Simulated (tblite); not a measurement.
Run report: C$_{2}$H$_{10}$O$_{2}$Si$_{3}$, geometry relaxation (part 2 of 4)

The same run, continued: C$_{2}$H$_{10}$O$_{2}$Si$_{3}$; GFN2-xTB geometry optimisation, gas phase (tblite 0.8.0). It belongs to a series of runs on one base structure; here: H on Si replaced by COCH3.

Geometry of the input (Å):
```
C  -3.1515  -0.4716  0.2831
C  -1.6794  -0.3511  0.4397
O  -0.9730  -1.1749  1.0510
Si -0.8019  1.1468  -0.3258
O  0.5438  0.7660  -1.2159
Si 1.8117  -0.3028  -1.1726
Si 3.0327  -0.1318  0.7910
H  -3.5060  -1.3671  0.7957
H  -3.6527  0.3922  0.7336
H  -3.4213  -0.5461  -0.7716
H  -1.7488  1.8817  -1.1933
H  -0.3860  2.0927  0.7424
H  1.2795  -1.6741  -1.3542
H  2.7069  -0.0175  -2.3317
H  2.1589  -0.2826  1.9930
H  3.6679  1.2088  0.8972
H  4.1121  -1.1567  0.8470
```

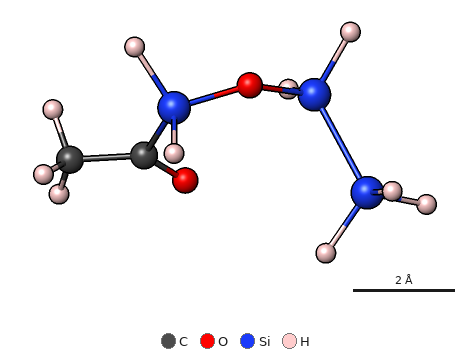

The geometry at step 50 of the log (ball-and-stick view, seen at a tilt).

Trajectory as extended XYZ, continued
```
17
Properties=species:S:1:pos:R:3:forces:R:3 step=30 energy=-619.77590
C    -3.1195   -0.4790    0.3190   -0.0030  -0.0160   0.0150
C    -1.6214   -0.3458    0.4100   -0.0420   0.0050  -0.0140
O    -0.9264   -1.2027    0.9130   -0.0190   0.0140  -0.0290
Si   -0.7827    1.2189   -0.3396   -0.0240  -0.0320   0.0020
O     0.5480    0.6976   -1.0709   -0.0030   0.0360  -0.0010
Si    1.8094   -0.3601   -1.1335   -0.0150   0.0030  -0.0150
Si    2.9952   -0.1374    0.8240   -0.0100  -0.0090  -0.0090
H    -3.4783   -1.3712    0.8286    0.0310  -0.0010   0.0150
H    -3.5907    0.4069    0.7411    0.0380  -0.0090  -0.0170
H    -3.3922   -0.5314   -0.7346    0.0140   0.0230   0.0280
H    -1.6190    1.8150   -1.3756    0.0030  -0.0130  -0.0110
H    -0.4289    2.1276    0.7498    0.0060  -0.0100  -0.0200
H     1.2398   -1.6836   -1.4065   -0.0230   0.0150   0.0020
H     2.4435    0.1038   -2.3754    0.0150  -0.0080   0.0150
H     2.1979   -0.2980    2.0437    0.0050   0.0190   0.0050
H     3.6437    1.1809    0.9241    0.0050  -0.0160   0.0370
H     4.0744   -1.1297    0.8914    0.0210   0.0000  -0.0020
17
Properties=species:S:1:pos:R:3:forces:R:3 step=33 energy=-619.77793
C    -3.1159   -0.4813    0.3278    0.0180   0.0210   0.0040
C    -1.6181   -0.3454    0.3930   -0.0140  -0.0160  -0.0060
O    -0.9126   -1.2073    0.8713    0.0190  -0.0460   0.0060
Si   -0.7865    1.2248   -0.3453   -0.0390  -0.0040  -0.0210
O     0.5598    0.7177   -1.0558   -0.0080   0.0180  -0.0080
Si    1.8023   -0.3609   -1.1257    0.0390  -0.0080  -0.0500
Si    2.9966   -0.1431    0.8267   -0.0290  -0.0110   0.0210
H    -3.4639   -1.3741    0.8471    0.0240   0.0640  -0.0310
H    -3.5722    0.4114    0.7510   -0.0110  -0.0340   0.0150
H    -3.4013   -0.5296   -0.7228   -0.0080  -0.0180   0.0420
H    -1.6182    1.8031   -1.3925   -0.0190   0.0090  -0.0420
H    -0.4612    2.1471    0.7397    0.0170  -0.0060   0.0030
H     1.2299   -1.6811   -1.4109   -0.0400   0.0320   0.0230
H     2.4401    0.0974   -2.3689    0.0110  -0.0020   0.0240
H     2.1931   -0.3098    2.0429    0.0220   0.0280  -0.0020
H     3.6439    1.1761    0.9307   -0.0030  -0.0250   0.0370
H     4.0773   -1.1331    0.9005    0.0200  -0.0030  -0.0130
17
Properties=species:S:1:pos:R:3:forces:R:3 step=35 energy=-619.77953
C    -3.1111   -0.4816    0.3347    0.0230   0.0340  -0.0040
C    -1.6155   -0.3467    0.3785    0.0830  -0.0330   0.0110
O    -0.9009   -1.2123    0.8374    0.0040  -0.0540   0.0080
Si   -0.7924    1.2287   -0.3522    0.0120   0.0310  -0.0440
O     0.5689    0.7350   -1.0444    0.0030  -0.0210  -0.0080
Si    1.7981   -0.3621   -1.1215   -0.0010   0.0300   0.0100
Si    2.9962   -0.1467    0.8305    0.0030  -0.0250  -0.0020
H    -3.4506   -1.3718    0.8598   -0.0110   0.0120  -0.0040
H    -3.5572    0.4127    0.7605   -0.0530   0.0110   0.0530
H    -3.4111   -0.5297   -0.7102   -0.0230  -0.0320  -0.0110
H    -1.6208    1.7923   -1.4100   -0.0210   0.0160  -0.0410
H    -0.4832    2.1598    0.7314    0.0030  -0.0210  -0.0100
H     1.2153   -1.6754   -1.4147   -0.0460   0.0290   0.0330
H     2.4392    0.0915   -2.3612    0.0340   0.0210  -0.0240
H     2.1903   -0.3180    2.0429    0.0110   0.0280   0.0230
H     3.6474    1.1709    0.9414   -0.0190  -0.0330   0.0300
H     4.0805   -1.1347    0.9058   -0.0030   0.0060  -0.0200
17
Properties=species:S:1:pos:R:3:forces:R:3 step=38 energy=-619.78517
C    -3.0921   -0.4769    0.3568    0.0060  -0.0030   0.0050
C    -1.5952   -0.3563    0.3341    0.1010  -0.0150   0.0290
O    -0.8679   -1.2405    0.7369   -0.0500   0.0310  -0.0380
Si   -0.8094    1.2441   -0.3850    0.1040  -0.0020  -0.0430
O     0.5955    0.7868   -1.0144    0.0140  -0.0570  -0.0470
Si    1.7857   -0.3573   -1.1098   -0.0570   0.0600   0.0900
Si    2.9939   -0.1641    0.8404    0.0500  -0.0130  -0.0240
H    -3.4096   -1.3617    0.8988   -0.0490  -0.0790   0.0530
H    -3.5205    0.4169    0.7992   -0.0250   0.0490   0.0520
H    -3.4446   -0.5348   -0.6702    0.0010  -0.0090  -0.0470
H    -1.6358    1.7631   -1.4712    0.0210   0.0040   0.0080
H    -0.5475    2.1900    0.7006   -0.0330  -0.0290  -0.0460
H     1.1569   -1.6464   -1.4155   -0.0240   0.0380   0.0430
H     2.4516    0.0758   -2.3405    0.0370   0.0530  -0.0740
H     2.1856   -0.3330    2.0476   -0.0220  -0.0130   0.0780
H     3.6544    1.1447    0.9855   -0.0300   0.0050  -0.0090
H     4.0919   -1.1383    0.9154   -0.0440  -0.0210  -0.0300
17
Properties=species:S:1:pos:R:3:forces:R:3 step=41 energy=-619.78867
C    -3.0855   -0.4754    0.3670   -0.0200  -0.0110   0.0200
C    -1.5846   -0.3588    0.3221   -0.0860   0.0340  -0.0090
O    -0.8607   -1.2534    0.7027    0.0400   0.0030  -0.0140
Si   -0.8085    1.2483   -0.3997   -0.0290  -0.0380   0.0040
O     0.6041    0.7997   -1.0103    0.0130   0.0160  -0.0750
Si    1.7817   -0.3498   -1.1046    0.0830  -0.0180  -0.0350
Si    2.9938   -0.1758    0.8427   -0.0300   0.0250   0.0630
H    -3.3991   -1.3628    0.9146    0.0010   0.0240  -0.0110
H    -3.5119    0.4200    0.8158    0.0320  -0.0350  -0.0030
H    -3.4498   -0.5365   -0.6586    0.0210   0.0050   0.0380
H    -1.6344    1.7577   -1.4914    0.0310  -0.0090   0.0080
H    -0.5741    2.1986    0.6850   -0.0080   0.0030  -0.0150
H     1.1388   -1.6327   -1.4054   -0.0110   0.0330   0.0240
H     2.4576    0.0784   -2.3411   -0.0270   0.0120   0.0370
H     2.1856   -0.3346    2.0568    0.0170  -0.0350   0.0120
H     3.6464    1.1337    0.9975    0.0040   0.0390  -0.0180
H     4.0937   -1.1446    0.9155   -0.0310  -0.0490  -0.0270
17
Properties=species:S:1:pos:R:3:forces:R:3 step=44 energy=-619.79340
C    -3.0727   -0.4763    0.3908    0.0150   0.0070  -0.0020
C    -1.5743   -0.3610    0.2913   -0.0310  -0.0090  -0.0340
O    -0.8367   -1.2670    0.6155    0.0200  -0.0250   0.0360
Si   -0.8091    1.2512   -0.4283   -0.0450  -0.0060  -0.0080
O     0.6257    0.8330   -1.0079   -0.0330   0.0240  -0.0090
Si    1.7835   -0.3416   -1.0923    0.0060   0.0060  -0.0280
Si    2.9912   -0.1874    0.8622   -0.0300   0.0230   0.0230
H    -3.3754   -1.3611    0.9489    0.0320   0.0240  -0.0190
H    -3.4795    0.4214    0.8506    0.0040  -0.0160  -0.0050
H    -3.4647   -0.5392   -0.6247   -0.0010   0.0110   0.0490
H    -1.6273    1.7354   -1.5349    0.0110  -0.0020  -0.0320
H    -0.6349    2.2203    0.6496    0.0270   0.0050   0.0070
H     1.0953   -1.6003   -1.3917    0.0440   0.0100   0.0050
H     2.4588    0.0818   -2.3309   -0.0010  -0.0110   0.0430
H     2.1835   -0.3569    2.0770    0.0360  -0.0300  -0.0110
H     3.6422    1.1247    1.0198   -0.0010  -0.0010  -0.0040
H     4.0873   -1.1650    0.9138   -0.0520  -0.0110  -0.0120
17
Properties=species:S:1:pos:R:3:forces:R:3 step=47 energy=-619.79507
C    -3.0695   -0.4756    0.3945    0.0000  -0.0060   0.0070
C    -1.5740   -0.3643    0.2832    0.0530  -0.0170   0.0090
O    -0.8339   -1.2692    0.6082   -0.0210   0.0140   0.0100
Si   -0.8136    1.2488   -0.4372    0.0100   0.0210   0.0010
O     0.6250    0.8403   -1.0155   -0.0140  -0.0030  -0.0070
Si    1.7838   -0.3367   -1.0905   -0.0550   0.0450   0.0490
Si    2.9877   -0.1833    0.8673   -0.0020  -0.0020  -0.0430
H    -3.3686   -1.3590    0.9524    0.0120  -0.0400   0.0310
H    -3.4740    0.4201    0.8573    0.0060   0.0270   0.0160
H    -3.4709   -0.5387   -0.6147   -0.0230   0.0130  -0.0350
H    -1.6301    1.7298   -1.5459    0.0030   0.0040  -0.0280
H    -0.6335    2.2167    0.6432    0.0030  -0.0110  -0.0150
H     1.0860   -1.5881   -1.3890    0.0440  -0.0280  -0.0030
H     2.4663    0.0799   -2.3222    0.0300   0.0120  -0.0210
H     2.1879   -0.3639    2.0812   -0.0040  -0.0230   0.0370
H     3.6472    1.1234    1.0291   -0.0060   0.0060  -0.0010
H     4.0774   -1.1682    0.9071   -0.0360  -0.0120  -0.0080
17
Properties=species:S:1:pos:R:3:forces:R:3 step=50 energy=-619.79739
C    -3.0653   -0.4758    0.4029    0.0120  -0.0160  -0.0150
C    -1.5693   -0.3694    0.2731    0.0200  -0.0080   0.0660
O    -0.8285   -1.2746    0.5969   -0.0450   0.0680  -0.0260
Si   -0.8198    1.2486   -0.4490    0.0090   0.0250  -0.0120
O     0.6210    0.8533   -1.0294   -0.0020   0.0000  -0.0020
Si    1.7789   -0.3220   -1.0844    0.0070  -0.0050  -0.0120
Si    2.9801   -0.1814    0.8718   -0.0190  -0.0120   0.0070
H    -3.3559   -1.3622    0.9632    0.0000   0.0080   0.0060
H    -3.4648    0.4215    0.8705    0.0400  -0.0260   0.0080
H    -3.4783   -0.5349   -0.6030   -0.0150  -0.0010   0.0000
H    -1.6250    1.7255   -1.5671   -0.0230   0.0040  -0.0150
H    -0.6410    2.2177    0.6303   -0.0130  -0.0100  -0.0080
H     1.0907   -1.5782   -1.3799    0.0270  -0.0360  -0.0150
H     2.4765    0.0828   -2.3137    0.0070   0.0150   0.0020
H     2.1956   -0.3803    2.0947   -0.0050   0.0070   0.0100
H     3.6436    1.1233    1.0344   -0.0010  -0.0120   0.0150
H     4.0544   -1.1819    0.8974    0.0020  -0.0010  -0.0130
17
Properties=species:S:1:pos:R:3:forces:R:3 step=53 energy=-619.79853
C    -3.0588   -0.4778    0.4091   -0.0060   0.0150   0.0050
C    -1.5648   -0.3674    0.2678   -0.0340   0.0450  -0.0410
O    -0.8222   -1.2755    0.5728    0.0480  -0.0050   0.0260
Si   -0.8238    1.2552   -0.4581   -0.0130  -0.0140  -0.0230
O     0.6235    0.8642   -1.0254   -0.0020  -0.0190  -0.0040
Si    1.7752   -0.3175   -1.0818    0.0110  -0.0270  -0.0200
Si    2.9738   -0.1866    0.8761   -0.0040  -0.0040   0.0190
H    -3.3443   -1.3624    0.9752    0.0050   0.0060  -0.0200
H    -3.4485    0.4200    0.8820   -0.0010   0.0000   0.0240
H    -3.4851   -0.5331   -0.5921    0.0050  -0.0140   0.0200
H    -1.6225    1.7204   -1.5874   -0.0160  -0.0050   0.0110
H    -0.6618    2.2269    0.6198   -0.0050   0.0110   0.0020
H     1.0948   -1.5795   -1.3785    0.0230   0.0020  -0.0160
H     2.4764    0.0872   -2.3102   -0.0010   0.0140   0.0160
H     2.1964   -0.3905    2.1036   -0.0060   0.0130  -0.0040
H     3.6386    1.1185    1.0396   -0.0050  -0.0300   0.0200
H     4.0462   -1.1900    0.8962    0.0000   0.0090  -0.0140
17
Properties=species:S:1:pos:R:3:forces:R:3 step=56 energy=-619.79987
C    -3.0516   -0.4774    0.4169   -0.0100   0.0100   0.0340
C    -1.5612   -0.3631    0.2552    0.0120  -0.0110  -0.0620
O    -0.8118   -1.2699    0.5499    0.0330   0.0160   0.0270
Si   -0.8307    1.2602   -0.4772    0.0150  -0.0050   0.0160
O     0.6248    0.8742   -1.0275   -0.0070  -0.0360  -0.0150
Si    1.7721   -0.3143   -1.0793    0.0010   0.0200   0.0380
Si    2.9644   -0.1902    0.8840    0.0000  -0.0210  -0.0240
H    -3.3284   -1.3615    0.9860    0.0090  -0.0330   0.0070
H    -3.4284    0.4180    0.9023   -0.0410   0.0350   0.0180
H    -3.4981   -0.5338   -0.5743    0.0090   0.0140  -0.0060
H    -1.6307    1.7108   -1.6116   -0.0030   0.0010   0.0160
H    -0.6790    2.2315    0.6052   -0.0140   0.0030  -0.0360
H     1.0964   -1.5754   -1.3826    0.0060  -0.0130  -0.0260
H     2.4848    0.0924   -2.2984    0.0090   0.0220  -0.0130
H     2.1969   -0.3999    2.1144   -0.0310   0.0050   0.0170
H     3.6393    1.1060    1.0587   -0.0010   0.0060   0.0140
H     4.0340   -1.1955    0.8869    0.0150  -0.0120  -0.0040
17
Properties=species:S:1:pos:R:3:forces:R:3 step=59 energy=-619.80167
C    -3.0486   -0.4753    0.4260    0.0150  -0.0190   0.0110
C    -1.5601   -0.3576    0.2447    0.0250  -0.0240   0.0360
O    -0.8007   -1.2531    0.5501   -0.0020  -0.0010   0.0000
Si   -0.8353    1.2619   -0.4939   -0.0070   0.0050   0.0030
O     0.6182    0.8712   -1.0442   -0.0080  -0.0160  -0.0140
Si    1.7727   -0.3093   -1.0780    0.0130  -0.0010   0.0020
Si    2.9523   -0.1971    0.8906    0.0090  -0.0060   0.0110
H    -3.3158   -1.3660    0.9904    0.0150  -0.0060   0.0280
H    -3.4190    0.4177    0.9241   -0.0310  -0.0200  -0.0260
H    -3.5051   -0.5318   -0.5607   -0.0080   0.0540   0.0050
H    -1.6394    1.7083   -1.6250   -0.0090   0.0130  -0.0120
H    -0.6897    2.2332    0.5884   -0.0010   0.0150  -0.0280
H     1.1196   -1.5808   -1.3902   -0.0100   0.0030  -0.0280
H     2.4966    0.1074   -2.2883    0.0030   0.0140  -0.0020
H     2.1944   -0.4049    2.1287   -0.0250  -0.0110  -0.0130
H     3.6341    1.0937    1.0754    0.0060   0.0160   0.0070
H     4.0187   -1.2055    0.8706    0.0150  -0.0160   0.0190
17
Properties=species:S:1:pos:R:3:forces:R:3 step=62 energy=-619.80302
C    -3.0431   -0.4769    0.4344   -0.0040   0.0060  -0.0120
C    -1.5557   -0.3570    0.2404   -0.0260   0.0470   0.0390
O    -0.7912   -1.2490    0.5404    0.0090  -0.0430   0.0140
Si   -0.8382    1.2646   -0.5025   -0.0210  -0.0230  -0.0350
O     0.6162    0.8697   -1.0479   -0.0060  -0.0050   0.0000
Si    1.7745   -0.3080   -1.0765   -0.0050  -0.0170  -0.0280
Si    2.9494   -0.2047    0.8961    0.0180   0.0190   0.0140
H    -3.3044   -1.3691    1.0004    0.0080   0.0140  -0.0100
H    -3.4174    0.4149    0.9327    0.0150  -0.0250   0.0120
H    -3.5088   -0.5221   -0.5494    0.0110  -0.0080   0.0150
H    -1.6427    1.7079   -1.6356    0.0020   0.0000  -0.0070
H    -0.7060    2.2437    0.5725    0.0180   0.0250  -0.0040
H     1.1270   -1.5823   -1.3985    0.0030   0.0340  -0.0190
H     2.5002    0.1167   -2.2847   -0.0010   0.0040   0.0190
H     2.1864   -0.4110    2.1328   -0.0050  -0.0170  -0.0320
H     3.6299    1.0889    1.0838   -0.0040  -0.0200   0.0050
H     4.0172   -1.2143    0.8703   -0.0130   0.0090   0.0290
17
Properties=species:S:1:pos:R:3:forces:R:3 step=65 energy=-619.80432
C    -3.0351   -0.4778    0.4457   -0.0110   0.0140   0.0210
C    -1.5514   -0.3524    0.2351    0.0060  -0.0070   0.0050
O    -0.7797   -1.2410    0.5306   -0.0280   0.0080   0.0090
Si   -0.8475    1.2658   -0.5266    0.0070   0.0050   0.0230
O     0.6102    0.8702   -1.0624    0.0010  -0.0010  -0.0040
Si    1.7741   -0.3036   -1.0744   -0.0020   0.0240   0.0090
Si    2.9420   -0.2087    0.9057   -0.0130  -0.0080  -0.0330
H    -3.2835   -1.3720    1.0132   -0.0120  -0.0150  -0.0190
H    -3.4055    0.4081    0.9545    0.0180   0.0230   0.0530
H    -3.5208   -0.5123   -0.5277    0.0280  -0.0440  -0.0210
H    -1.6562    1.7016   -1.6596    0.0120  -0.0110  -0.0070
H    -0.7170    2.2513    0.5456    0.0090   0.0100  -0.0340
H     1.1337   -1.5745   -1.4157   -0.0080   0.0050  -0.0150
H     2.5158    0.1293   -2.2683    0.0120   0.0130  -0.0060
H     2.1782   -0.4242    2.1389   -0.0140  -0.0210  -0.0180
H     3.6320    1.0757    1.1100   -0.0010   0.0050  -0.0020
H     4.0037   -1.2236    0.8640   -0.0040   0.0010   0.0400
17
Properties=species:S:1:pos:R:3:forces:R:3 step=68 energy=-619.80702
C    -3.0248   -0.4756    0.4708    0.0360  -0.0150   0.0250
C    -1.5452   -0.3423    0.2347    0.0330  -0.1010  -0.0300
O    -0.7660   -1.2288    0.5209   -0.0620   0.0910  -0.0020
Si   -0.8613    1.2665   -0.5630    0.0350   0.0410   0.0500
O     0.5986    0.8676   -1.0912   -0.0100   0.0280   0.0160
Si    1.7755   -0.2919   -1.0739    0.0100   0.0210  -0.0170
Si    2.9284   -0.2201    0.9155   -0.0510  -0.0190  -0.0120
H    -3.2518   -1.3809    1.0290   -0.0340  -0.0170   0.0030
H    -3.3845    0.3992    1.0066   -0.0070   0.0090   0.0020
H    -3.5274   -0.5053   -0.4950    0.0250   0.0070   0.0240
H    -1.6722    1.6918   -1.6987    0.0150  -0.0450  -0.0060
H    -0.7370    2.2764    0.4880    0.0140   0.0020  -0.0280
H     1.1518   -1.5601   -1.4508   -0.0150  -0.0170  -0.0020
H     2.5438    0.1589   -2.2432    0.0230   0.0210  -0.0280
H     2.1563   -0.4538    2.1397   -0.0230  -0.0120  -0.0100
H     3.6278    1.0534    1.1488   -0.0030   0.0170  -0.0120
H     3.9809   -1.2428    0.8702    0.0150  -0.0110   0.0280
```

Time and hardware: a run of the GFN2-xTB geometry optimisation behind this (17 atoms in its input) took 0.94 s on one thread of Arm Neoverse V2, with a peak memory of 0.18 GiB. The host was shared with other jobs, which can slow a run.
